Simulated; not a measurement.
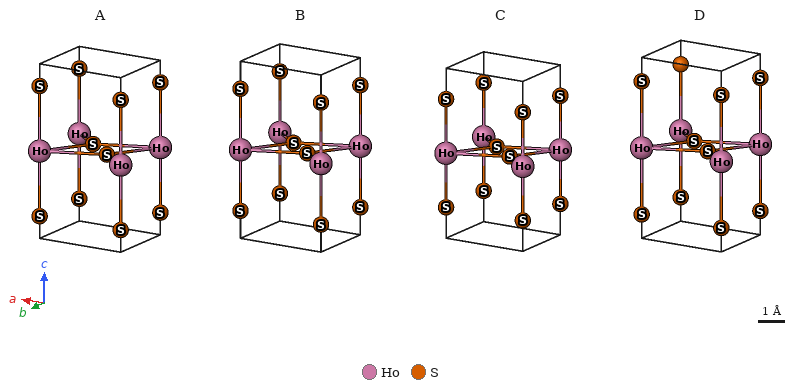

4 geometries from one relaxation of a crystal of HoS₄ (a generated structure, set up in P6/mmm) (coarse preliminary run), in shuffled order. The picture is a ball-and-stick view of the cell of the calculation, seen from a free direction.

The calculation used DFT PBE, scalar-relativistic, plane waves, PAW; 4f electrons in the core of a trivalent norm-conserving potential. Set-up: plane-wave cutoff 690 eV; k-point mesh 6 × 6 × 4; occupations gaussian; smearing width 0.1 eV; no spin polarisation; cell and atoms relaxed; force threshold 0.04 eV/Å; at most 70 steps.

Q: Put them in the order of the run, from the start to the converged end.

A: C, B, A, D. They are steps 0, 1, 2, 6, at +3.325 eV per cell of the calculation, +0.858 eV per cell of the calculation, +0.352 eV per cell of the calculation relative to the last. After 5 accepted moves (6 points after the start) the energy has fallen by 3.325 eV per cell of the calculation. Largest force component: 6.6 eV/Å at the start, 0.039 eV/Å at the end. The pressure goes from 12.51 to 0.03 GPa. At 1 point the geometry stayed and the basis and grid were re-selected for the new cell (energy shift of 1.4 meV per cell of the calculation at most each time). The largest moves relative to the cell, 0.36 Å, are those of S atoms. Ho stays in place. The drawn cell changes as follows: a = b 4.650 → 4.829 Å (+3.9 %), c 6.854 → 7.296 Å (+6.4 %); the volume changes by +14.8 %. Near-neighbour distances that change, for instance: S–S 2.489 → 1.929 Å, Ho–S 2.183 → 2.683 Å, Ho–S 2.684 → 2.788 Å. New bonds form, among them: S–S (2.49 → 1.93 Å). The space group stays P6/mmm (No. 191).

The PBE cell relaxation behind this (5 atoms in its input) took 3.2 min (wall time) on one thread of Intel Xeon at 2.5 GHz (Skylake/Cascade Lake), with a peak memory of 0.51 GiB. Command: `dft run input.yaml --threads 1 --pin off --max-ram 2560MiB --backend cpu --events-out ev --progress --plain --runs-dir out`. The host was shared, and the program was a development build.
